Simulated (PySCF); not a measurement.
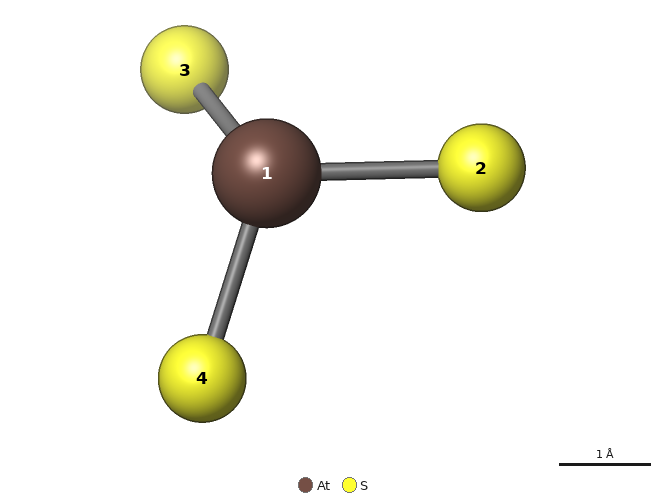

Orthographic view. Depth is shown by fading: the farther an atom, the more it takes the colour of the background. State: charge −1, singlet. The geometry was computed by an optimisation with PBE0/def2-TZVPD with core potentials.

Write a Z-matrix (Å, degrees) in the order of the atom numbers, with these reference atoms: 2 to 1; 3 to 1, 2; 4 to 1, 3, 2.

```
At 
S    1   2.387
S    1   2.387   2   108.8
S    1   2.387   3   108.8   2  -118.3
```

Timing: the calculation behind this (4 atoms in its input) took 81 s (wall time) on 8 threads (processor not recorded).
